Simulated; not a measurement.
# Run report: AlBNH4F, frequency calculation

The run: frequency calculation of AlBNH4F, SMILES [NH2][AlH][BH]F. Method and program: B3LYP/6-31G*, RKS.

The geometry was optimised with B3LYP/6-31G*. Figures and captions count atoms from 1; the log counts them from 0 in places.

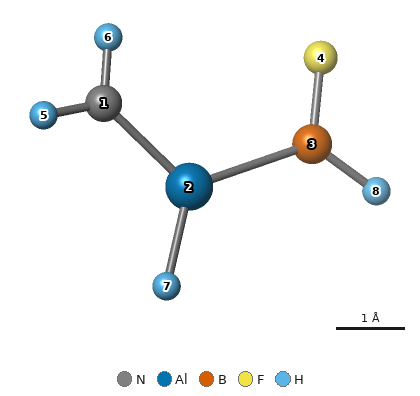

The structure as given in the input (ball-and-stick view, seen at a tilt; atoms are numbered from 1 in the order of the input). Sticks mark near contacts. Bond lengths as drawn: Al–B 2.17 Å, Al–H 1.59 Å, Al–N 1.79 Å, B–F 1.34 Å, B–H 1.21 Å and H–N 1.01 Å.

Input file:
```yaml
crystal:
  periodic: [false, false, false]
  atoms:
    - {symbol: N, position_ang: [-1.048178, 1.245750, 0.183929]}
    - {symbol: Al, position_ang: [0.362136, 0.239721, 0.619154]}
    - {symbol: B, position_ang: [0.831291, -1.451219, -0.649887]}
    - {symbol: F, position_ang: [0.061017, -1.697722, -1.712546]}
    - {symbol: H, position_ang: [-1.363462, 2.059131, 0.699881]}
    - {symbol: H, position_ang: [-1.649195, 1.084816, -0.615945]}
    - {symbol: H, position_ang: [1.156145, 0.690343, 1.924421]}
    - {symbol: H, position_ang: [1.742446, -2.227920, -0.504807]}
basis:
  gaussian:
    orbitals: "6-31G*"
hamiltonian:
  xc: {name: B3LYP}
phonons:
  temperatures:
    t_min: 298.15
    t_max: 298.15
    t_step: 1
```

Launch command:
```bash
dft run input.yaml --threads 1 --pin off --max-ram 3480MiB --events-out events.jsonl --progress --plain --runs-dir runs
```

Output:
```
Functional definition: B3LYP
  name "B3LYP"
  parameter a0 = 0.2
  parameter ax = 0.72
  parameter ac = 0.81
  exchange = (1 - a0 - ax)*slater_x + ax*b88_x + a0*exact_x
  correlation = (1 - ac)*vwn_rpa_c + ac*lyp_c
765 factors; integrals over basis functions are off by at most 3.7e-4 eV
mean field evaluation 1: about -11539.0404 eV, gradient 6.3e1 eV
mean field evaluation 2: about -11506.5271 eV, gradient 1.1e2 eV
mean field evaluation 4: about -11546.6674 eV, gradient 6.6e0 eV
mean field evaluation 8: about -11546.7469 eV, gradient 1.1e-1 eV
mean field -11546.74694258 eV, -424.3351234737 hartree, gradient 2.1e-5 eV, S^2 0.000000; 0 other end points of the search recorded, 0 dependent functions left out
the calculation of the forces begins
reference -11546.74718987 eV, -424.3351325614 hartree; 19, 19 occupied and 53, 53 virtual orbitals, 765 factors
these checks for a lower state are left out or cut short: stability, starts, cluster_reference, orbital_swaps, neighbouring_geometries, increment
765 factors; integrals over basis functions are off by at most 3.7e-4 eV
mean field evaluation 16: about -11546.7368 eV, gradient 1.3e-1 eV
mean field -11546.74681784 eV, -424.3351188894 hartree, gradient 1.0e-6 eV, S^2 0.000000; 0 other end points of the search recorded, 0 dependent functions left out
[... from here on the field's lines of each further geometry are left out, up to the last ...]
the calculation of the forces begins
reference -11546.74717865 eV, -424.3351321492 hartree; 19, 19 occupied and 53, 53 virtual orbitals, 765 factors
these checks for a lower state are left out or cut short: stability, starts, cluster_reference, orbital_swaps, neighbouring_geometries, increment
765 factors; integrals over basis functions are off by at most 3.7e-4 eV
mean field -11546.74693107 eV, -424.3351230507 hartree, gradient 1.4e-6 eV, S^2 0.000000; 0 other end points of the search recorded, 0 dependent functions left out
the calculation of the forces begins
reference -11546.74717836 eV, -424.3351321385 hartree; 19, 19 occupied and 53, 53 virtual orbitals, 765 factors
Total energy: -11546.74718987 eV, -424.3351325614 hartree
Atom 0 at    -1.048178     1.245750     0.183929 Å, force    -0.000027    -0.000235    -0.000223 eV/Å
Atom 1 at     0.362136     0.239721     0.619154 Å, force    -0.000148    -0.000708    -0.000568 eV/Å
Atom 2 at     0.831291    -1.451219    -0.649887 Å, force    -0.000472    -0.000925    -0.001536 eV/Å
Atom 3 at     0.061017    -1.697722    -1.712546 Å, force     0.001064     0.000571     0.001652 eV/Å
Atom 4 at    -1.363462     2.059131     0.699881 Å, force    -0.000024     0.000330     0.000313 eV/Å
Atom 5 at    -1.649195     1.084816    -0.615945 Å, force    -0.000133     0.000068    -0.000156 eV/Å
Atom 6 at     1.156145     0.690343     1.924421 Å, force     0.000301     0.000323     0.000454 eV/Å
Atom 7 at     1.742446    -2.227920    -0.504807 Å, force    -0.000560     0.000577     0.000063 eV/Å
Dipole moment:    -0.191175     0.151793    -0.043234 e Å
Vibrations: 34.61 91.85 307.85 323.56 464.46 502.40 546.04 587.92 748.18 751.79 815.90 1138.93 1291.98 1610.95 1916.72 2570.10 3561.14 3651.77 cm⁻¹, zero-point energy 1.296635 eV
```

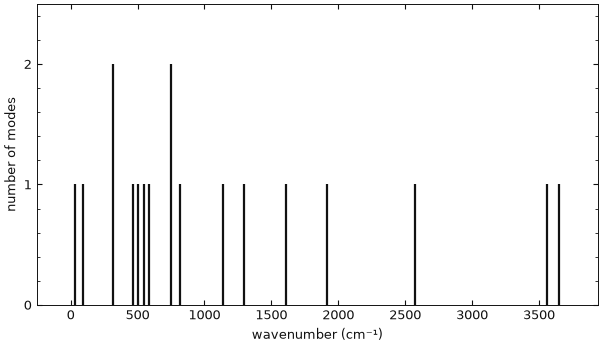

Harmonic vibrational wavenumbers from the force constants; neighbouring modes closer than 16 cm⁻¹ are counted in one stick. 18 modes from 35 to 3652 cm⁻¹, none imaginary.

Summary:

| quantity | value |
| --- | --- |
| outcome | converged |
| total energy | −424.335133 hartree |
| basis functions | 72 |
| largest force | 0.002 eV/Å |
| zero-point energy | 0.047650 hartree |
| dipole moment | 1.19 D |
| wavenumbers, lowest and highest | 35 and 3652 cm⁻¹ |
| hardware | 1 thread of Arm Neoverse V2, 24 GiB of memory available, shared host |
| wall time | 74 s |
| peak memory | 0.13 GiB |
